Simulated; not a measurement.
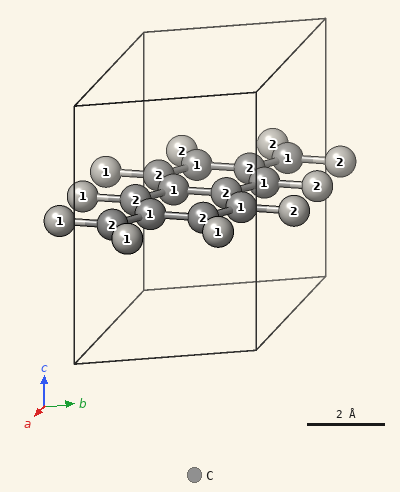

*The structure (ball-and-stick view of the 3 × 2 repeat of the cell, with the vacuum cut short, seen slightly off an axis; neighbours outside the cell are drawn fainter; atoms are numbered from 1 in the order of the input). An atom can appear more than once, as a periodic image.*

Band-structure calculation, with input and output: C

- system: C (slab, 2 atoms in the cell)
- method: DFT, PBE, PAW with the program's default frozen-core files, scalar-relativistic, no spin polarisation

It belongs to a series of runs on one base structure; here: PAW files. Figures and captions count atoms from 1; the log counts them from 0 in places.

**Input**
```yaml
crystal:
  lattice:
    - [2.4665159138, 0.0, 0.0]
    - [-1.2332579569, 2.1360654402, 0.0]
    - [0.0, 0.0, 16.0]
  atoms:
    - { symbol: C, position: [0.3333333333, 0.6666666667, 0.5000000168] }
    - { symbol: C, position: [0.6666666667, 0.3333333333, 0.4999999832] }
kpoints:
  mp_grid: { grid: [18, 18, 1] }
  band_path:
    path:
      - [0.0, 0.0, 0.0]
      - [0.5, 0.0, 0.0]
      - [0.3333333333, 0.3333333333, 0.0]
      - [0.0, 0.0, 0.0]
      - [0.0, 0.0, 0.5]
      - [0.5, 0.0, 0.5]
      - [0.3333333333, 0.3333333333, 0.5]
      - [0.0, 0.0, 0.5]
      - [0.5, 0.0, 0.5]
    npoints: 8
scf:
  occupations: { method: fermi_dirac, width: 0.05 }
hamiltonian:
  xc: pbe
  pseudopotentials: { kind: paw }
output:
  forces: true
  stress: true
  eigenvalues: true
  populations: true
efield:
  axis: 3
  amplitude: 0
  dipole_correction: true
```

Run on 1 thread of Intel Xeon (Granite Rapids), 32 GiB of memory available, shared host.

Launch command:
```bash
dft run input.yaml --threads 1 --pin off --max-ram 3584MiB --backend cpu --events-out ev --progress --plain --runs-dir out
```

**Log**
```
Engine: dft, x86_64-unknown-linux-gnu
Pseudopotentials: kind: paw
Pseudopotential: C, paw, valence charge 4, recommended cutoff 420 eV (normal), C.paw
Functional definition: PBE
  parameter kappa = 0.804
  parameter beta = 0.06672455060314922
  exchange = pbe_x(kappa = kappa, mu = beta*pi^2/3)
  correlation = pbe_c(beta = beta)
Crystal: 2 atoms, lattice volume = 84.298 Å³
Basis set: ecut = 420 eV, 1583 PW (Γ), exchange–correlation on 36×36×216 points (8 copies of the dense FFT grid, shifted against one another)
Bands: 8, of which v1, the nominal top of the filled ones, is band 4 counted from 1 (3 counted from 0)
Symmetry: 12 space group operations
k-points: 37 of 324
Non-local potential: C, projectors of the file, l = 0: 2, l = 1: 2, l = 2: 1
PAW form: soft (Blöchl's): semilocal exchange-correlation on the pseudo side does not see the compensation charge
PAW one-centre angular grid: C, 110 points (default); XC on 64 Gauss nodes
Initial density: superposition of atomic densities (neutral atoms: chi_scale 0, normalization atom), corrected by the library's trained network
Initial wavefunctions: pseudopotential atomic-orbital guess
Functional: x = pbe(κ = 0.804, μ = 0.2195149727645171), c = pbe(β = 0.06672455060314922)
SCF iter   1: F=—  HF=-501.884158 eV  |F-HF|=—  |Δ(HF+E_count)|=         —  Δρ=1.93e-3  dr2=2.78e-3  ethr=1.77e-3  p=0.000 e·Å  D=7.88e-14 V/Å  ΔV_dip=-0.00 eV  dr2_dipole=2.65e-10  V_vac-E_F(+/−)=4.35/4.35 eV  ⟨swp⟩=5.6  Hψ=2285  notcnv=0
efield: sawtooth ramp at fractional position 0.9500 (placed from the atoms, in the widest stretch of the axis that holds none; the zero of the levels goes with the place), width 0.1000; the density the first Hamiltonian is built on has a dipole p = 0.000 e·Å; the dipole correction subtracts the counter field D = 7.88e-14 V/Å, which shifts the + side's vacuum level by -0.00 eV against the − side's; the planar-averaged density in the ramp window peaks in size at 4.9e-5 e/Å³
preconditioner: auto → LDOS  [metal: Δε(μ)=0.000 eV  Ē_g=16.300 eV  σ=0.050 eV  W_gap=0.00  n_scr=8 (ndim 8)  ℏωp=11.4 eV  f_vac=0.742  D(μ)=0.12/eV (n_scr^D=2)  β→1.0]
SCF iter   2: F=—  HF=-501.884178 eV  |F-HF|=—  |Δ(HF+E_count)|=   2.00e-5  Δρ=5.16e-4  dr2=2.80e-4  ethr=3.47e-5  p=-0.000 e·Å  D=-2.57e-5 V/Å  ΔV_dip=0.00 eV  dr2_dipole=1.13e-9  V_vac-E_F(+/−)=4.20/4.20 eV  ⟨swp⟩=3.1  Hψ=997  notcnv=0
SCF iter   3: F=—  HF=-501.884074 eV  |F-HF|=—  |Δ(HF+E_count)|=   1.04e-4  Δρ=8.09e-5  dr2=3.14e-6  ethr=3.50e-6  p=0.000 e·Å  D=1.05e-5 V/Å  ΔV_dip=-0.00 eV  dr2_dipole=3.48e-10  V_vac-E_F(+/−)=4.25/4.25 eV  ⟨swp⟩=2.1  Hψ=592  notcnv=0
SCF iter   4: F=—  HF=-501.884127 eV  |F-HF|=—  |Δ(HF+E_count)|=   5.33e-5  Δρ=6.03e-6  dr2=2.04e-8  ethr=3.92e-8  p=-0.000 e·Å  D=-1.29e-5 V/Å  ΔV_dip=0.00 eV  dr2_dipole=4.79e-10  V_vac-E_F(+/−)=4.25/4.25 eV  ⟨swp⟩=2.3  Hψ=595  notcnv=0
iter 5 did not close the SCF: its close was put off for the readings that it lacked (scf_convergence_deferred on its scf_iter line)
SCF iter   5: F=-501.884127 eV  HF=-501.884127 eV  |F-HF|=1.86e-10  |Δ(HF+E_count)|=   9.24e-8  Δρ=1.40e-6  dr2=4.01e-9  ethr=2.55e-10  p=0.000 e·Å  D=1.39e-5 V/Å  ΔV_dip=-0.00 eV  dr2_dipole=5.22e-10  V_vac-E_F(+/−)=4.25/4.25 eV  ⟨swp⟩=2.3  Hψ=455  notcnv=0
SCF iter   6: F=-501.884127 eV  HF=-501.884127 eV  |F-HF|=1.14e-8  |Δ(HF+E_count)|=   8.62e-9  Δρ=5.34e-7  dr2=1.24e-10  ethr=5.02e-11  p=-0.000 e·Å  D=-8.76e-7 V/Å  ΔV_dip=0.00 eV  dr2_dipole=2.13e-12  V_vac-E_F(+/−)=4.25/4.25 eV  ⟨swp⟩=4.5  Hψ=1610  notcnv=0
SCF 1 converged in 6 iterations: F = -501.884127 eV  dr2 = 1.24e-10
  greatest PAW one-centre occupation: 0.672 electrons in one spin orbital (limit 2), on the C atom at site 1 (counted from 0), in its partial waves of l = 0
NSCF: frozen V_eff on 65 k-points
efield: sawtooth ramp at fractional position 0.9500 (kept from the solve that this one continues, or follows in the run), width 0.1000; the density the first Hamiltonian is built on has a dipole p = -0.000 e·Å; the dipole correction subtracts the counter field D = -8.76e-7 V/Å, which shifts the + side's vacuum level by +0.00 eV against the − side's; the planar-averaged density in the ramp window peaks in size at 7.3e-8 e/Å³
SCF converged after 6 iterations
Free energy (F): -501.884127 eV
Harris-Foulkes:  -501.884127 eV  (|F-HF|=1.14e-8)
Internal energy: -501.883272 eV  (E = F + TS)
E sigma→0 (E₀):  -501.883700 eV
Entropy (-TS):   -0.000856 eV (-0.428 meV/atom)
Fermi energy:    -1.887011 eV
Dipole field:    D = 0.000002 V/Å  (p = 0.000001 e·Å, saw-weighted, corrected)
Work function:   Φ+ = 4.2464 eV   Φ− = 4.2465 eV
Levels:          The Fermi level and band energies are counted from a zero that moves with the ramp; work functions are not
--- Per-component energies (eV) ---
  E_band       = -88.277630
  E_kinetic    = 181.600777
  E_local      = -2550.317384  (includes V_loc(G=0)·N_el)
  E_nonlocal   = 54.567754
  E_hartree    = 1179.098165
  E_xc         = -95.913158
  E_vxc        = -118.731348  (∫ρ·V_xc dr)
  E_paw        = -198.677257  (= ΣΔE_a)
  E_vpaw       = -13.594093  (= ΣTr[D̂ρ^β])
  E_aug_tail   = 0.000015  (compensation charges beyond the density's cutoff)
  E_efield     = 0.000000  (sawtooth field / dipole correction)
  E_vefield    = 0.000000  (∫n·V_field dr)
  E_ewald      = 927.757816
  E_smearing   = -0.000856  (= −TS)
  E_closure    = -0.000000  (closes the sum)
  Σ components = -501.884127   (vs F -501.884127, Δ=0.00e0)
--- Forces (eV/Å), atoms counted from 1 ---
  atom   1  C     -0.00000000    -0.00000000    -0.00000472
  atom   2  C     -0.00000000     0.00000000    -0.00000472
  max |Σ_I F_I| component: 9.44e-6 eV/Å
--- Stress (GPa, compression-positive) ---
       -0.000877      -0.000000       0.000000
       -0.000000      -0.000877      -0.000000
        0.000000      -0.000000      -0.008400
  P = ⅓ Tr σ = -0.0034 GPa (-0.034 kbar)
--- Band table (eV; the first three rows and the last of 37) ---
  k-point 0: bands = ["-21.4049", "-9.5039", "-4.9355", "-4.9355", "1.3673", "2.2283", "2.7197", "4.3087"]
  k-point 1: bands = ["-21.3321", "-9.4167", "-5.2337", "-5.0922", "1.4662", "2.3283", "2.8207", "4.4083"]
  k-point 2: bands = ["-21.1139", "-9.1560", "-6.0517", "-5.5079", "1.7632", "2.6280", "3.1237", "4.7068"]
  k-point 36: bands = ["-14.4912", "-14.4912", "-12.4516", "-1.8870", "-1.8870", "8.7264", "10.9802", "10.9802"]
--- Löwdin populations: 2 sites ---
  site symbol       q [e]
     0      C      3.9574
     1      C      3.9574
  spilling = 0.010658 (of n_electrons = 8.000000)
```

**File populations.tsv**
```
# site	symbol	l	j	q
# orbitals = lowdin
# n_electrons = 8.000000
# spilling = 0.010658
0	C	0_2S	-	0.908848
0	C	1_2P	-	3.048520
1	C	0_2S	-	0.908848
1	C	1_2P	-	3.048520
```

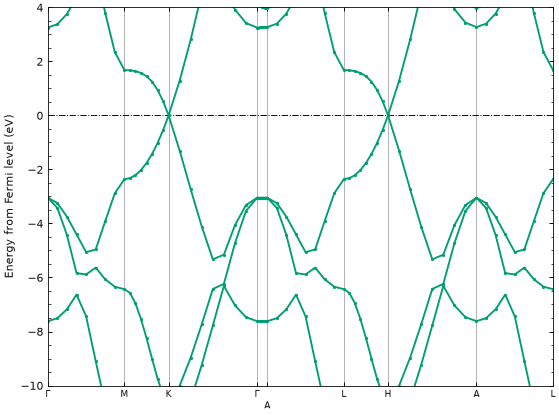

*Band structure along Γ–M–K–Γ–A–L–H–A–L, with energies from the Fermi level.*

**Key numbers**

- outcome: converged
- electrons treated: 8
- free energy: −501.8841 eV
- Fermi energy: −1.887 eV
- largest force (length of the vector): under 0.001 eV/Å
- wall time: 2.5 s
- peak memory: 0.39 GiB
